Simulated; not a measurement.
## Single-point calculation of AlNH4O2 (charge −1)

AlNH4O2, charge −1, multiplicity 2, computed with CCSD(T)/def2-SVP, UHF.

The geometry was optimised with B3LYP/def2-SVP.

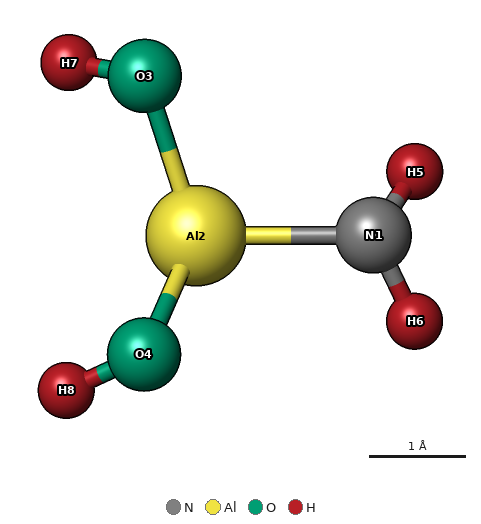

**Figure 1.** The input geometry (ball-and-stick view, seen at a tilt; atoms are numbered from 1 in the order of the input). Sticks mark near contacts. Bond lengths as drawn: Al–N 1.86 Å, Al–O 1.79 Å, H–N 1.02 Å and H–O 0.97 Å.

### Input file
```yaml
crystal:
  periodic: [false, false, false]
  atoms:
    - {symbol: N, position_ang: [-0.614159, 1.394012, -0.043468]}
    - {symbol: Al, position_ang: [0.188360, -0.270014, 0.189699]}
    - {symbol: O, position_ang: [1.585281, -0.345785, -0.921893]}
    - {symbol: O, position_ang: [-1.085887, -1.505080, -0.014851]}
    - {symbol: H, position_ang: [0.018272, 2.188684, 0.068350]}
    - {symbol: H, position_ang: [-1.407066, 1.574228, 0.575209]}
    - {symbol: H, position_ang: [2.277589, -0.851154, -0.478391]}
    - {symbol: H, position_ang: [-0.870190, -2.242091, 0.569645]}
basis:
  gaussian: {orbitals: def2-SVP}
magnetization: {spin_polarized: true, initial_magnetization: 1}
scf: {omitted_lower_state_checks: [cluster_reference, increment]}
total_charge: -1
correlation: {method: ccsd_t, frozen_orbitals: {Al: 5, H: 0, "N": 1, O: 1}}
```

Run on 1 thread of Arm Neoverse V1, 24 GiB of memory available, shared host.

Launched with:
```bash
dft run input.yaml --threads 1 --pin off --max-ram 3480MiB --events-out events.jsonl --progress --plain --runs-dir runs
```

### What the program printed
```
Functional definition: HF
  name "HF"
  exchange = exact_x
  correlation = 0
these checks for a lower state are left out or cut short: cluster_reference, increment
768 factors; integrals over basis functions are off by at most 1.3e-3 eV
mean field evaluation 1: about -12195.0692 eV, gradient 2.5e1 eV
mean field evaluation 2: about -12195.0774 eV, gradient 2.5e1 eV
mean field evaluation 4: about -12198.3757 eV, gradient 2.7e0 eV
mean field evaluation 8: about -12198.4968 eV, gradient 2.3e-1 eV
mean field -12198.49785775 eV, -448.2865278336 hartree, gradient 2.5e-6 eV, S^2 0.752466; 0 other end points of the search recorded, 0 dependent functions left out
8 core orbitals not correlated: weight in the atoms' cores, before any rotation towards them, 1.000 or more for the frozen orbitals, at most 0.000 for the correlated occupied ones
reference -12198.49785775 eV, -448.2865278336 hartree; 13, 12 occupied and 59, 60 virtual orbitals, 768 factors
second order -16.79667134 eV of doubles, -0.00000000 eV of singles
cycle   1  -16.98302570 eV  change   -1.9e-1 eV  update   9.1e-2
cycle   2  -17.34606917 eV  change   -3.6e-1 eV  update   2.7e-2
cycle   3  -17.45938642 eV  change   -1.1e-1 eV  update   1.7e-2
cycle   4  -17.45647044 eV  change    2.9e-3 eV  update   5.2e-3
cycle   5  -17.45248412 eV  change    4.0e-3 eV  update   2.7e-3
cycle   6  -17.45287586 eV  change   -3.9e-4 eV  update   9.9e-4
cycle   7  -17.45295389 eV  change   -7.8e-5 eV  update   3.8e-4
cycle   8  -17.45297976 eV  change   -2.6e-5 eV  update   1.4e-4
cycle   9  -17.45300480 eV  change   -2.5e-5 eV  update   5.5e-5
cycle  10  -17.45299244 eV  change    1.2e-5 eV  update   2.1e-5
perturbative correction -0.37366160 eV, -0.0137318105 hartree
Total energy: -12216.32451179 eV, -448.9416452863 hartree
Checks for a lower state left out: cluster_reference, increment
```

### Key numbers

```csv
quantity,value
outcome,converged
total energy,−448.941645 hartree
SCF energy,−448.286528 hartree
MP2 energy,−448.903794 hartree
CCSD energy,−448.927913 hartree
correlation energy,−0.655117 hartree
(T) correction,−0.013732 hartree
basis functions,80
T1 diagnostic,0.015
⟨S²⟩,0.752
SCF solution under orbital rotations,stable
wall time,17 s
peak memory,0.47 GiB
```
